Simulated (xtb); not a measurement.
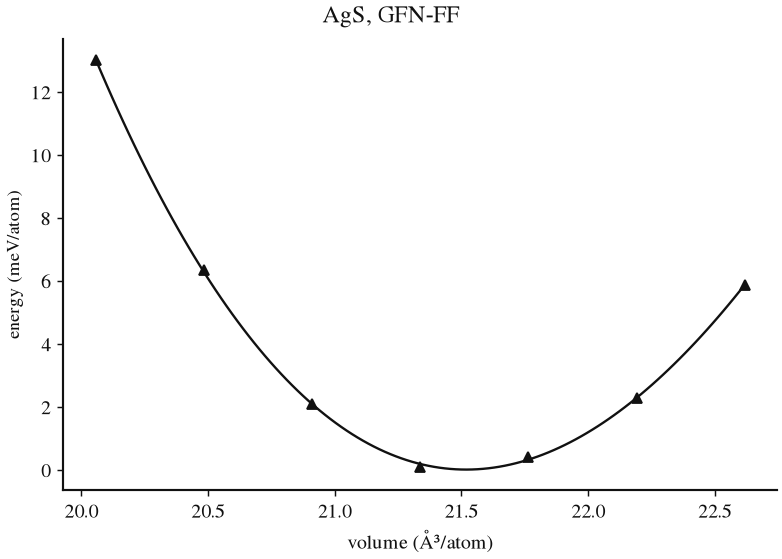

The picture above shows the energy against volume for AgS, space group P4/mmm (No. 123) (cell built by us, not taken from a database).

Cell as given: a = 3.295 Å, b = 3.295 Å, c = 3.930 Å, α = 90.00°, β = 90.00°, γ = 90.00°; 2 atoms.

Method: interatomic potential or force field; energies at scaled volumes of the given cell, shape and fractions fixed, counted from the fit's minimum, third-order Birch-Murnaghan fit (xtb 6.7.1).

- method: GFN-FF
- potentials: GFN FF

**What equilibrium volume and bulk modulus follow from the curve?**

A third-order Birch–Murnaghan fit gives V0 = 21.52 Å³/atom, B0 = 36.8 GPa and B′ = 4.7.

Caveats: periodic GFN-FF energy per atom depends on the supercell; shape and atomic fractions are frozen while scaling, which makes layered, chain and framework solids too stiff.

The xtb run behind this took 0.35 s of wall time on one thread of Arm Neoverse N1. The command was `xtb POSCAR --gfnff --grad`. The host was shared with other jobs, which can slow a run.
